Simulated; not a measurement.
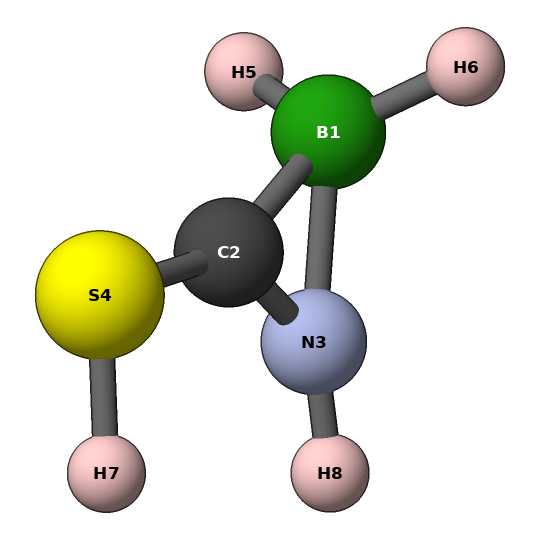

The questions are on Mulliken charges. Computed geometry: PBE0-D4/def2-TZVP optimisation. No frequency run is at hand to confirm it as a minimum. Method: RKS PBE0-D4/def2-TZVP.

> Which atom carries the highest charge (most positive or least negative)?

H8 (0.24 e).

> And the lowest?

N3 (−0.28 e).

Give the Mulliken charges atom by atom.

```
atom  value (e)
  B1      −0.08
  C2       0.10
  N3      −0.28
  S4      −0.08
  H5      −0.03
  H6      −0.03
  H7       0.14
  H8       0.24
```

Mulliken values depend strongly on the basis set and can even reverse the polarity of a bond.

Cost: the PBE0-D4/def2-TZVP run behind this (8 atoms in its input) took 23 s (wall time) on 2 threads of Arm Neoverse V2. The host was shared, and the program was a development build.
